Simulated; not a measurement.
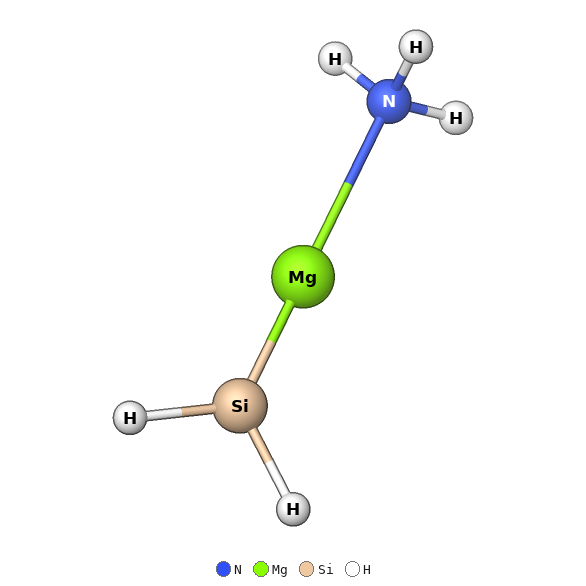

The structure as it stands in the input.

The calculation was set up as follows.

```yaml
crystal:
  periodic: [false, false, false]
  atoms:
    - {symbol: N, position_ang: [0.924692, -1.154784, 1.228326]}
    - {symbol: Mg, position_ang: [-0.307048, 0.384698, -0.415709]}
    - {symbol: Si, position_ang: [-1.215604, 1.519326, -1.619396]}
    - {symbol: H, position_ang: [-2.093880, 1.118020, -2.660542]}
    - {symbol: H, position_ang: [-1.152992, 2.937499, -1.654943]}
    - {symbol: H, position_ang: [1.201960, -0.676937, 2.085756]}
    - {symbol: H, position_ang: [1.781639, -1.550776, 0.842021]}
    - {symbol: H, position_ang: [0.360319, -1.950781, 1.525431]}
basis:
  gaussian: {orbitals: def2-SVP}
hamiltonian: {xc: pbe, dispersion: d4}
relax: {f_tol: 0.03, max_steps: 250}
```

Command:

```sh
dft run in.yaml --threads 2 --pin off --events-out ev --progress --plain --max-ram 4352MiB
```

Output (its end):

```
837 factors; their error is unknown
mean field -14877.54739110 eV, -546.7397822593 hartree, gradient 1.3e-5 eV, S^2 0.000000; 1 other end points of the search recorded, 0 dependent functions left out
the calculation of the forces begins
reference -14877.54743860 eV, -546.7397840046 hartree; 19, 19 occupied and 56, 56 virtual orbitals, 837 factors
Total energy: -14877.67693611 eV, -546.7445429504 hartree
Atom 0 at     0.646610    -0.783727     0.818096 Å, force     0.001344    -0.004173    -0.004395 eV/Å
Atom 1 at     0.690591     0.283717    -1.164820 Å, force    -0.003748     0.012420    -0.017345 eV/Å
Atom 2 at    -1.203065     1.703623    -1.965649 Å, force     0.006569    -0.006517     0.004754 eV/Å
Atom 3 at    -1.638857     0.269552    -1.413205 Å, force     0.000421    -0.000315     0.000236 eV/Å
Atom 4 at    -0.740233     1.991723    -0.463672 Å, force    -0.000103    -0.000084     0.000824 eV/Å
Atom 5 at     0.616252    -0.087254     1.579660 Å, force    -0.001491     0.000908     0.006285 eV/Å
Atom 6 at     1.380634    -1.462852     1.070228 Å, force     0.000631    -0.001573     0.004454 eV/Å
Atom 7 at    -0.252846    -1.288516     0.870306 Å, force    -0.003621    -0.000668     0.005185 eV/Å
Dipole moment:     0.696503    -1.041587     1.242050 e Å
```

Time and hardware: a run of the calculation behind this (8 atoms in its input) took 36 s on 2 threads of Arm Neoverse V2. The host was shared with other jobs. The program was a development build.
